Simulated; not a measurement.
**Collinear magnetic orders of free-standing triangular Cr monolayer**

Does free-standing triangular Cr monolayer prefer parallel or opposed moments?

Program: an electronic-structure code. Level of theory: PBEsol; plane-wave spin-polarised DFT, collinear, PAW, relaxation of atoms; PAW set soft_1. Results are calculated unless marked as measured.

### Step 1. Set-up

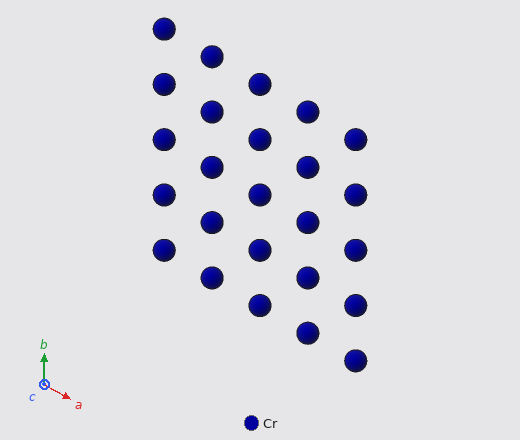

Start, viewed from above; chromium blue. 4×4×1 cells are drawn. Some periodic images of atoms are drawn too.

The cell holds 1 atom: 1 Cr. Its edges and angles: a = 2.867 Å, b = 2.867 Å, c = 14.000 Å, α = 90.0°, β = 90.0°, γ = 120.0°. model lattice. Vacuum lies along c.

Coordinates:

```cif
data_structure
_symmetry_space_group_name_H-M 'P 1'
_symmetry_Int_Tables_number 1
_cell_length_a 2.8670
_cell_length_b 2.8670
_cell_length_c 14.0000
_cell_angle_alpha 90.000
_cell_angle_beta 90.000
_cell_angle_gamma 120.000
_cell_volume 99.66
loop_
_atom_site_label
_atom_site_type_symbol
_atom_site_fract_x
_atom_site_fract_y
_atom_site_fract_z
_atom_site_occupancy
Cr1 Cr 0.00000 0.00000 0.50000 1
```

### Step 2. Coarse relaxation

Contents of input.yaml:

```yaml
crystal:
  lattice:
    - [2.867, 0.0, 0.0]
    - [-1.4335, 2.482895, 0.0]
    - [0.0, 0.0, 14.0]
  atoms:
    - { symbol: Cr, position: [0.0, 0.0, 0.5], spin: 2.5 }
magnetization:
  spin_polarized: true
kpoints:
  mp_grid: { grid: [12, 12, 1] }
hamiltonian:
  xc: pbesol
  pseudopotentials: { kind: paw, paw: { folder: soft_1 }, xc_functional: pbe }
scf:
  occupations: { method: fermi_dirac, width: 0.1 }
  lower_state_search: "off"
relax:
  adjacent_minimum: "off"
  f_tol: 0.05
  max_steps: 40
```

On the command line:

```sh
$ dft run input.yaml --threads 4 --pin off --max-ram 8192MiB --backend cpu --events-out ev --progress --plain --runs-dir out
```

Numbers of over 12 decimals in the logs are rounded to 6 here.

The program printed:

```text
Engine: dft, aarch64-unknown-linux-gnu
Pseudopotentials: kind: paw
Pseudopotential: Cr, paw, valence charge 14, recommended cutoff 420 eV (normal), soft_1/Cr.paw
Functional definition: PBEsol
  exchange = pbesol_x
  correlation = pbesol_c
Crystal: 1 atoms, lattice volume = 99.658 Å³
Basis set: ecut = 420 eV, 1967 PW (Γ), exchange–correlation on 40×40×192 points (8 copies of the dense FFT grid, shifted against one another)
Bands: 13, of which v1, the nominal top of the filled ones, is band 7 counted from 1 (6 counted from 0)
Symmetry: 24 space group operations
Space group: P6/mmm (ITA 191), of the structure as read, at distance tolerance 4.6e-5 Å
Magnetic group: BNS 191.233 (UNI 1463), of the structure as read, at distance tolerance 4.6e-5 Å
k-points: 19 of 144
Non-local potential: Cr, projectors of the file, l = 0: 3, l = 1: 2, l = 2: 3, l = 3: 1
PAW form: soft (Blöchl's): semilocal exchange-correlation on the pseudo side does not see the compensation charge
PAW frozen core: Cr, regenerated for the run's functional, and the local potential with it (the file was generated under x = pbe(κ = 0.804, μ = 0.219515), c = pbe(β = 0.066725))
PAW one-centre angular grid: Cr, 590 points (default); XC on 64 Gauss nodes
Initial density: superposition of atomic densities (neutral atoms: chi_scale 0, normalization atom)
Starting moments: Σ|m| = 2.5 μB on 1 of 1 site
Initial wavefunctions: pseudopotential atomic-orbital guess
Functional: x = pbesol(κ = 0.804, μ = 0.123457), c = pbesol(β = 0.046)
SCF iter   1: F=—  HF=-3346.448862 eV  |F-HF|=—  |Δ(HF+E_count)|=         —  Δρ=5.73e-2 (↑5.73e-2 ↓2.13e-2)  dr2=5.61e0  dr2_m=4.51e-1  M=2.574 μB ∫|m|=2.576 μB  β_m=0.30  ethr=3.10e-3  ⟨swp⟩=5.7  Hψ=2676  notcnv=0
preconditioner: auto → LDOS  [metal: Δε(μ)=0.005 eV  Ē_g=5.004 eV  σ=0.100 eV  W_gap=0.01  n_scr=8 (ndim 8)  ℏωp=9.1 eV  f_vac=0.660  D(μ)=5.47/eV (n_scr^D=68)]
spin=Collinear: LDOS preconditioning applied to the charge; magnetization (m = ρ↑ − ρ↓) channel mixes plain (no charge-response kernel on spin).
SCF iter   2: F=—  HF=-3345.809448 eV  |F-HF|=—  |Δ(HF+E_count)|=   6.39e-1  Δρ=2.43e-2 (↑1.44e-2 ↓2.43e-2)  dr2=9.64e-1  dr2_m=1.65e-1  M=3.372 μB ∫|m|=3.374 μB  β_m=1.00  ethr=3.10e-3  ⟨swp⟩=2.5  Hψ=1213  notcnv=0
SCF iter   3: F=—  HF=-3345.932072 eV  |F-HF|=—  |Δ(HF+E_count)|=   1.23e-1  Δρ=2.09e-2 (↑2.09e-2 ↓2.09e-2)  dr2=8.13e-2  dr2_m=3.70e-1  M=4.056 μB ∫|m|=4.058 μB  β_m=1.00  ethr=3.10e-3  ⟨swp⟩=2.7  Hψ=885  notcnv=0
SCF iter   4: F=—  HF=-3346.042079 eV  |F-HF|=—  |Δ(HF+E_count)|=   1.10e-1  Δρ=5.36e-3 (↑5.36e-3 ↓5.27e-3)  dr2=6.48e-3  dr2_m=2.19e-2  M=4.256 μB ∫|m|=4.259 μB  β_m=1.00  ethr=5.81e-4  ⟨swp⟩=2.5  Hψ=1064  notcnv=0
SCF iter   5: F=—  HF=-3346.147154 eV  |F-HF|=—  |Δ(HF+E_count)|=   1.05e-1  Δρ=3.22e-3 (↑3.22e-3 ↓1.93e-3)  dr2=4.59e-3  dr2_m=4.76e-3  M=4.322 μB ∫|m|=4.325 μB  β_m=0.30  ethr=4.63e-5  ⟨swp⟩=2.6  Hψ=903  notcnv=0
Mixer restart at iter 5: flushing history
spin-set hold released at iteration 5 (site moments contracting): the magnetisation degrees of freedom join the quasi-Newton model from the next iteration; the mixer history was flushed
SCF iter   6: F=—  HF=-3346.226915 eV  |F-HF|=—  |Δ(HF+E_count)|=   7.98e-2  Δρ=3.68e-3 (↑3.68e-3 ↓2.02e-3)  dr2=5.35e-3  dr2_m=6.52e-3  M=4.349 μB ∫|m|=4.352 μB  β_m=0.65  ethr=3.28e-5  ⟨swp⟩=2.5  Hψ=849  notcnv=0
SCF iter   7: F=—  HF=-3346.309871 eV  |F-HF|=—  |Δ(HF+E_count)|=   8.30e-2  Δρ=1.16e-3 (↑1.16e-3 ↓1.13e-3)  dr2=2.58e-3  dr2_m=3.53e-4  M=4.437 μB ∫|m|=4.439 μB  β_m=0.62  ethr=3.28e-5  ⟨swp⟩=2.0  Hψ=981  notcnv=0
SCF iter   8: F=—  HF=-3346.310959 eV  |F-HF|=—  |Δ(HF+E_count)|=   1.09e-3  Δρ=1.40e-3 (↑1.40e-3 ↓7.76e-4)  dr2=5.47e-4  dr2_m=1.03e-3  M=4.449 μB ∫|m|=4.452 μB  β_m=0.81  ethr=1.84e-5  ⟨swp⟩=2.3  Hψ=887  notcnv=0
SCF iter   9: F=—  HF=-3346.311278 eV  |F-HF|=—  |Δ(HF+E_count)|=   3.19e-4  Δρ=4.68e-4 (↑4.68e-4 ↓4.12e-4)  dr2=3.58e-5  dr2_m=1.64e-4  M=4.460 μB ∫|m|=4.463 μB  β_m=0.85  ethr=3.91e-6  ⟨swp⟩=2.2  Hψ=661  notcnv=0
SCF iter  10: F=—  HF=-3346.311353 eV  |F-HF|=—  |Δ(HF+E_count)|=   7.49e-5  Δρ=1.26e-4 (↑1.26e-4 ↓8.48e-5)  dr2=2.31e-6  dr2_m=9.54e-6  M=4.467 μB ∫|m|=4.470 μB  β_m=0.84  ethr=2.56e-7  ⟨swp⟩=2.0  Hψ=690  notcnv=0  defer=1
SCF iter  11: F=—  HF=-3346.311362 eV  |F-HF|=—  |Δ(HF+E_count)|=   8.98e-6  Δρ=2.60e-5 (↑2.60e-5 ↓1.20e-5)  dr2=2.38e-7  dr2_m=3.16e-7  M=4.469 μB ∫|m|=4.472 μB  β_m=0.92  ethr=1.65e-8  ⟨swp⟩=2.1  Hψ=686  notcnv=0  defer=1
SCF iter  12: F=-3346.311362 eV  HF=-3346.311362 eV  |F-HF|=2.91e-10  |Δ(HF+E_count)|=   6.89e-8  Δρ=1.37e-6 (↑1.37e-6 ↓7.24e-7)  dr2=6.12e-10  dr2_m=9.29e-10  M=4.469 μB ∫|m|=4.472 μB  ethr=7.14e-10  ⟨swp⟩=4.3  Hψ=1344  notcnv=0
SCF 1 converged in 12 iterations: F = -3346.311362 eV  dr2 = 6.12e-10
[...]
relax step   1: F+E_penalty+E_count = -3346.31136210 eV  Δ(F+E_penalty+E_count) = +0.000e0 eV  max|allowed force component| = 0.000e0 eV/Å  Δτ_max = 0.0000 Å  (12 SCF iters, accepted)
SCF converged after 12 iterations
Magnetization: 4.4694 μB (9.2347 up, 4.7653 down)
Absolute magnetization: 4.4723 μB (∫|ρ↑−ρ↓|, with the PAW one-centre terms)
Spin contamination: 0.0053 ħ² per cell (⟨S²⟩ above its minimum at these occupations)
Per-site moments (μB) at R_I (Å): [(3.807484, 1.182638)]
Free energy (F): -3346.311362 eV
Harris-Foulkes:  -3346.311362 eV  (|F-HF|=2.91e-10)
Internal energy: -3346.265280 eV  (E = F + TS)
E sigma→0 (E₀):  -3346.288321 eV
Entropy (-TS):   -0.046082 eV (-46.082 meV/atom)
Fermi energy:    -1.275001 eV
--- Per-component energies (eV) ---
  E_band       = -417.808688
  E_kinetic    = 297.904557
  E_local      = -6095.547131  (includes V_loc(G=0)·N_el)
  E_nonlocal   = 53.013806
  E_hartree    = 2873.838459
  E_xc         = -110.396337
  E_vxc        = -140.843112  (∫ρ·V_xc dr)
  E_paw        = -1197.705721  (= ΣΔE_a)
  E_vpaw       = -280.012698  (= ΣTr[D̂ρ^β])
  E_aug_tail   = 0.000771  (compensation charges beyond the density's cutoff)
  E_ewald      = 832.466316
  E_core_change = 0.160000  (= ΣΔE_core)
  E_smearing   = -0.046082  (= −TS)
  E_closure    = -0.000000  (closes the sum)
  Σ components = -3346.311362   (vs F -3346.311362, Δ=0.00e0)
--- Forces (eV/Å), atoms counted from 1 ---
  atom   1  Cr     0.00000000     0.00000000     0.00000000
  max |Σ_I F_I| component: 1.84e-30 eV/Å
--- Relaxed structure (1 steps of the walk, 1 accepted, 0 SCFs on fresh bases) ---
  F+E_penalty+E_count = -3346.31136210 eV   max|allowed force component| = 0.000e0 eV/Å
  atoms:
    - { symbol: Cr, position: [0.0, 0.0, 0.5] }
```

Run time: 0.97 s. Hardware: 4 threads of Arm Neoverse V2, shared host; peak memory 0.33 GiB; 3.1 s of CPU time.

The forces vanish from the start, and no atom moves.

### Step 3. Relaxing the structure

input.yaml, the sections that differ from step 2:

```yaml
crystal:
  lattice:
    - [2.8670001, 0.0, 0.0]
    - [-1.43350005, 2.48289492, 0.0]
    - [0.0, 0.0, 14.0]
  atoms:
    - { symbol: Cr, position: [0.0, 0.0, 0.5], spin: 2.5 }
kpoints:
  mp_grid: { grid: [18, 18, 1] }
relax:
  adjacent_minimum: "off"
  f_tol: 0.01
  max_steps: 60
# magnetization, hamiltonian, scf: as in step 2
```

The program printed:

```text
[...]
Crystal: 1 atoms, lattice volume = 99.658 Å³
Basis set: ecut = 420 eV, 1967 PW (Γ), exchange–correlation on 40×40×192 points (8 copies of the dense FFT grid, shifted against one another)
Bands: 13, of which v1, the nominal top of the filled ones, is band 7 counted from 1 (6 counted from 0)
Symmetry: 24 space group operations
[...]
k-points: 37 of 324
[...]
Starting moments: Σ|m| = 2.5 μB on 1 of 1 site
[...]
SCF iter   1: F=—  HF=-3346.448941 eV  |F-HF|=—  |Δ(HF+E_count)|=         —  Δρ=5.75e-2 (↑5.75e-2 ↓2.13e-2)  dr2=5.62e0  dr2_m=4.57e-1  M=2.572 μB ∫|m|=2.574 μB  β_m=0.30  ethr=3.10e-3  ⟨swp⟩=5.6  Hψ=5207  notcnv=0
[...]
SCF iter  12: F=-3346.313741 eV  HF=-3346.313741 eV  |F-HF|=1.11e-10  |Δ(HF+E_count)|=   6.09e-8  Δρ=9.35e-7 (↑9.35e-7 ↓7.28e-7)  dr2=1.35e-10  dr2_m=6.07e-10  M=4.460 μB ∫|m|=4.463 μB  ethr=7.14e-10  ⟨swp⟩=4.2  Hψ=2584  notcnv=0
SCF 1 converged in 12 iterations: F = -3346.313741 eV  dr2 = 1.35e-10
[...]
relax step   1: F+E_penalty+E_count = -3346.31374098 eV  Δ(F+E_penalty+E_count) = +0.000e0 eV  max|allowed force component| = 0.000e0 eV/Å  Δτ_max = 0.0000 Å  (12 SCF iters, accepted)
SCF converged after 12 iterations
Magnetization: 4.4598 μB (9.2299 up, 4.7701 down)
Absolute magnetization: 4.4627 μB (∫|ρ↑−ρ↓|, with the PAW one-centre terms)
[...]
Per-site moments (μB) at R_I (Å): [(3.800071, 1.182638)]
Free energy (F): -3346.313741 eV
[...]
Internal energy: -3346.271066 eV  (E = F + TS)
E sigma→0 (E₀):  -3346.292404 eV
Entropy (-TS):   -0.042675 eV (-42.675 meV/atom)
Fermi energy:    -1.263632 eV
[...]
--- Relaxed structure (1 steps of the walk, 1 accepted, 0 SCFs on fresh bases) ---
  F+E_penalty+E_count = -3346.31374098 eV   max|allowed force component| = 0.000e0 eV/Å
  atoms:
    - { symbol: Cr, position: [0.0, 0.0, 0.5] }
```

It took 1.5 s on 4 threads; peak memory 0.37 GiB; 5.1 s of CPU time.

The forces vanish from the start, and no atom moves.

### Step 4. Start 1: ferro +

The first start has every moment pointing the same way.

input.yaml, as its differences from that of step 3:

```diff
@@ -17,5 +17,6 @@
   lower_state_search: "off"
-relax:
-  adjacent_minimum: "off"
-  f_tol: 0.01
-  max_steps: 60
+checkpoint:
+  write: ground.run
+  compress: false
+  write_wavefunctions: false
+  write_every: 100000
```

The program printed:

```text
[...]
Crystal: 1 atoms, lattice volume = 99.658 Å³
Basis set: ecut = 420 eV, 1967 PW (Γ)
Bands: 13, of which v1, the nominal top of the filled ones, is band 7 counted from 1 (6 counted from 0)
Symmetry: 24 space group operations
[...]
k-points: 37 of 324
[...]
Starting moments: Σ|m| = 2.5 μB on 1 of 1 site
[...]
SCF iter   1: F=—  HF=-3346.448947 eV  |F-HF|=—  |Δ(HF+E_count)|=         —  Δρ=5.75e-2 (↑5.75e-2 ↓2.13e-2)  dr2=5.62e0  dr2_m=4.57e-1  M=2.572 μB ∫|m|=2.574 μB  β_m=0.30  ethr=3.10e-3  ⟨swp⟩=5.6  Hψ=5205  notcnv=0
[...]
SCF iter  12: F=-3346.313732 eV  HF=-3346.313732 eV  |F-HF|=3.77e-10  |Δ(HF+E_count)|=   6.00e-8  Δρ=9.98e-7 (↑9.98e-7 ↓7.15e-7)  dr2=2.08e-10  dr2_m=6.38e-10  M=4.460 μB ∫|m|=4.463 μB  ethr=7.14e-10  ⟨swp⟩=2.2  Hψ=1817  notcnv=0
SCF 1 converged in 12 iterations: F = -3346.313732 eV  dr2 = 2.08e-10
[...]
SCF converged after 12 iterations
Magnetization: 4.4598 μB (9.2299 up, 4.7701 down)
Absolute magnetization: 4.4628 μB (∫|ρ↑−ρ↓|, with the PAW one-centre terms)
[...]
Per-site moments (μB) at R_I (Å): [(3.800081, 1.182638)]
Free energy (F): -3346.313732 eV
[...]
Internal energy: -3346.271057 eV  (E = F + TS)
E sigma→0 (E₀):  -3346.292395 eV
Entropy (-TS):   -0.042675 eV (-42.675 meV/atom)
Fermi energy:    -1.263705 eV
[...]
```

The job ended after 1.4 s (4 threads; peak memory 0.35 GiB; 4.7 s of CPU time).

The column dr2 measures how far the density is from self-consistency, as an energy; F and HF (Harris–Foulkes) agree once it is small.

Site moment by atom:

| atom | site moment (μB) |
| --- | --- |
| Cr1 | 3.80 |

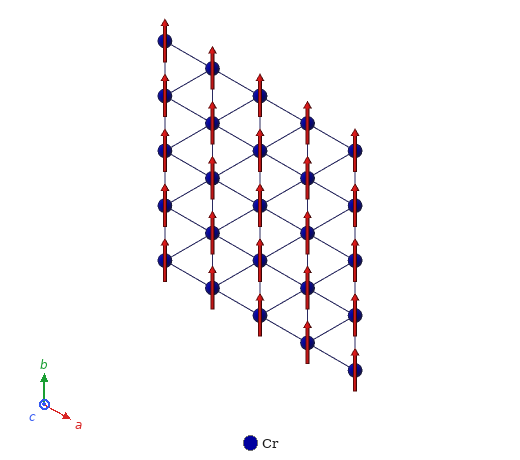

Site moment as arrows, the longest 3.80 μB. Up and down stand for the sign. Arrows give size and sign along the axis of quantisation, drawn up and down the page. 4×4×1 cells are drawn. Some periodic images of atoms are drawn too.

The run ends ferromagnetic, with moments up to 3.80 μB.

### Step 5. Run 2 (antiferro q=(0,1/2,0) +−)

Wavevectors q are in fractions of the reciprocal vectors of the first cell as typed.

Now an order with opposed moments, at the same cutoff and smearing.

The cell is doubled to 2 atoms to hold this order.

input.yaml, the sections that differ from step 4:

```yaml
crystal:
  lattice:
    - [2.8670001, 0.0, 0.0]
    - [-2.8670001, 4.96578984, 0.0]
    - [0.0, 0.0, 14.0]
  atoms:
    - { symbol: Cr, position: [0.0, 0.0, 0.5], spin: 2.5 }
    - { symbol: Cr, position: [0.0, 0.5, 0.5], spin: -2.5 }
kpoints:
  mp_grid: { grid: [18, 9, 1] }
output:
  write_density: true
  write_potential: true
  elf: true
  volumetric_format: npy
# magnetization, hamiltonian, scf, checkpoint: as in step 4
```

The program printed:

```text
[...]
Crystal: 2 atoms, lattice volume = 199.317 Å³
Basis set: ecut = 420 eV, 3919 PW (Γ)
Bands: 21, of which v1, the nominal top of the filled ones, is band 14 counted from 1 (13 counted from 0)
Symmetry: 8 space group operations
[...]
k-points: 50 of 162
[...]
Starting moments: Σ|m| = 5 μB on 2 of 2 sites
Starting magnetic order: antiferromagnet; a translation exchanges its spin sublattices: spin-degenerate at every k-point
[...]
SCF iter   1: F=—  HF=-6693.596482 eV  |F-HF|=—  |Δ(HF+E_count)|=         —  Δρ=3.97e-2 (↑3.97e-2 ↓3.97e-2)  dr2=1.07e1  dr2_m=4.90e-1  M=0.000 μB ∫|m|=5.340 μB  β_m=1.00  ethr=3.10e-3  ⟨swp⟩=6.6  Hψ=4976  notcnv=0
[...]
SCF iter  11: F=-6693.317122 eV  HF=-6693.317122 eV  |F-HF|=5.60e-8  |Δ(HF+E_count)|=   1.52e-6  Δρ=5.96e-6 (↑5.96e-6 ↓5.96e-6)  dr2=6.52e-8  dr2_m=3.71e-8  M=0.000 μB ∫|m|=8.697 μB  ethr=3.57e-10  ⟨swp⟩=2.9  Hψ=4059  notcnv=0
SCF 1 converged in 11 iterations: F = -6693.317122 eV  dr2 = 6.52e-8
[...]
WARN: The output density's exchange-correlation potential varies sharply where the density is thin. Do not read a vacuum level from v_tot or v_xc, or from such a field of the output density. On a cell that repeats whose density bears no net charge and no dipole along the vacuum's axis use v_es (v_loc + v_h of the components); under efield.dipole_correction with no amplitude use v_es + v_field, which holds any externa [...]
SCF converged after 11 iterations
Magnetization: 0.0000 μB (14.0000 up, 14.0000 down)
Absolute magnetization: 8.6971 μB (∫|ρ↑−ρ↓|, with the PAW one-centre terms)
[...]
Per-site moments (μB) at R_I (Å): [(3.871858, 1.182638), (-3.871858, 1.182638)]
Free energy (F): -6693.317122 eV
[...]
Internal energy: -6693.256995 eV  (E = F + TS)
E sigma→0 (E₀):  -6693.287058 eV
Entropy (-TS):   -0.060128 eV (-30.064 meV/atom)
Fermi energy:    -1.392523 eV
[...]
--- Band table (eV; the first three rows and the last of 100) ---
  k-point 0 ↑: bands = [... 10 lower, -2.5032, -2.3865, -1.7442, -1.4704, -0.8155, -0.1037, 0.3204, 0.9899, ... 3 higher]
  k-point 1 ↑: bands = [... 10 lower, -2.5035, -2.3770, -1.7264, -1.4697, -0.7954, -0.4311, 0.2728, 0.9974, ... 3 higher]
  k-point 2 ↑: bands = [... 10 lower, -2.5041, -2.3529, -1.6800, -1.4679, -1.1783, -0.7453, 0.1995, 0.9973, ... 3 higher]
  k-point 49 ↓: bands = [... 10 lower, -2.5465, -1.9794, -1.8252, -1.5328, -0.5538, 0.1448, 1.0981, 1.4506, ... 3 higher]
```

The job ended after 3.8 s (4 threads; peak memory 0.74 GiB).

Site moment by atom:

| atom | site moment (μB) |
| --- | --- |
| Cr1 | 3.87 |
| Cr2 | -3.87 |

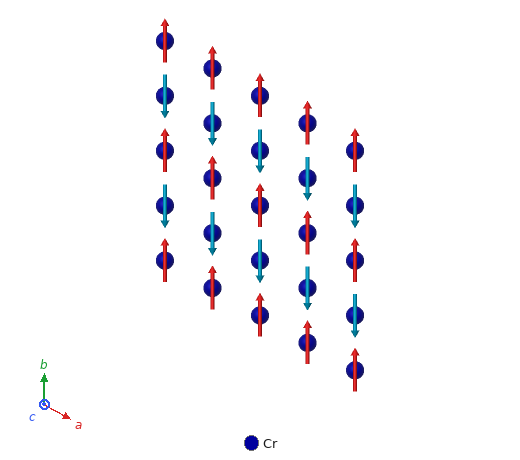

Site moment as arrows, the longest 3.87 μB. Up and down stand for the sign. Arrows give size and sign along the axis of quantisation, drawn up and down the page. The two directions have two colours. 4×2×1 cells are drawn. Some periodic images of atoms are drawn too.

The run ends antiferromagnetic, with moments up to 3.87 μB, 345 meV an atom below the first run in free energy.

### Step 6. Energies of the orders

Lowest of the starts tried; no proof of the ground state. Ranking, by row:

| typed order | final state | order kept | energy over the lowest (meV an atom) | energy (meV a magnetic atom) | largest moment (μB) | net moment (μB a cell) | atoms |
| --- | --- | --- | --- | --- | --- | --- | --- |
| antiferro q=(0,1/2,0) +- | antiferromagnetic | yes | 0 | 0 | 3.872 | 0 | 2 |
| ferro + | ferromagnetic | yes | 344.8 | 344.8 | 3.8 | 4.46 | 1 |

### Step 7. Summary of results

```json
{"lowest state found": "antiferromagnetic (typed antiferro q=(0,1/2,0) +−)", "largest site moment in that state": "3.87 μB", "net moment a cell in that state": "0 μB", "next state": "ferromagnetic, 345 meV a magnetic atom higher"}
```

What this shows: Of the runs that finished, the antiferromagnetic state from the start «antiferro q=(0,1/2,0) +−» lies lowest, with moments up to 3.87 μB, 345 meV a magnetic atom below the next, a ferromagnetic state. The moments on Cr change by no more than 2 % between the orders, so they keep their size. A coupling run on the lowest state with moments reads a negative rotation (-53 meV a cell at q = (0.25, -0.25, 0.00) of its cell, a point of a coarse mesh), so another order, collinear or not, may lie lower; for orders in the ranking the self-consistent energies outweigh this reading.

What this leaves open: Only free energies at a smearing of 0.1 eV are compared; with states at the Fermi level the differences shift at zero width. Only 2 distinct collinear end states were compared; further patterns, canted and longer-period orders are not in the ranking. The program's own search for lower states was off in the run that this rests on.

[Logs and program files are shortened in this print: banners, set-up blocks, solver, clock and traceback lines can be left out without a mark of their own.]

[Logs are printed without paths, hosts, clocks, repeated set-up lines and the standing remarks that a program may print on its own settings, such as how far it seeks lower states.]

[Hosts, paths, dates, database ids (printed as entryN), source tags and the programs' standing remarks are cut or masked in the printed files.]

[Where a cell is said to come from a database of computed structures, the database is the Materials Project.]
